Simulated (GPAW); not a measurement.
# How bonding lowers the inner potential of ZrB

ZrB in the cubic space group Fm3̄m, with a = 4.900 Å. An unrelaxed 9.8 Å thick slab with its faces normal to [001] was run with PBE in GPAW. The curves are averages over planes parallel to the faces: above, the electron density less that of free spherical atoms; below, what this does to the electrostatic potential. Grey lines mark the atomic planes; the vacuum lies on both sides.

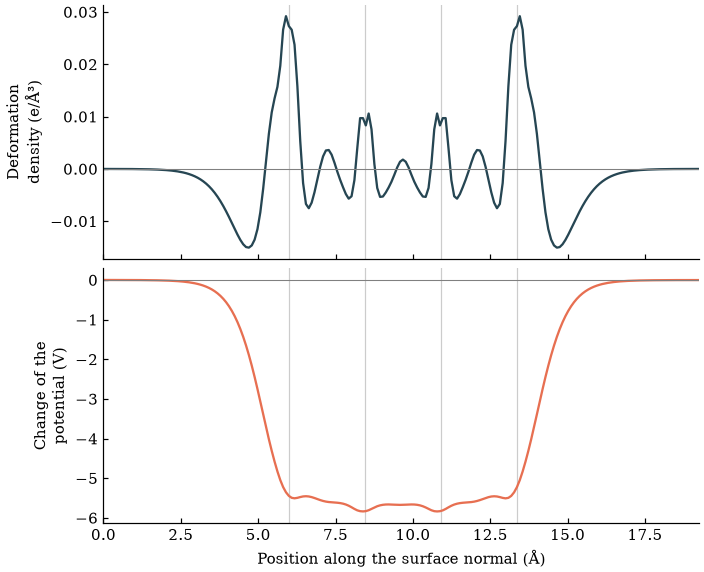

Averaged over the slab the potential changes by −5.39 V. Superposed free atoms alone have a mean inner potential of 23.64 V, so the slab comes to 18.25 V. The inner potential measures how far the electron clouds reach out, and bonding draws them in. An electron wave that passes through is shifted in phase by this potential, which is how electron holography measures it. The structure is taken as given: this run doesn't tell whether it is the form that the compound takes at room conditions.

Values given without a source come from calculations.

Measured cost of the runs behind these results (GPAW, PBE, ZrB, cutoff 550 eV), all on 4 MPI ranks of Arm Neoverse V1, shared host:

| run | atoms | k-mesh | wall time |
| --- | --- | --- | --- |
| SCF and density | 2 | 8×8×8 | 6.1 s |
| slab of the crystal | – | 4×4×1 | 92 s |
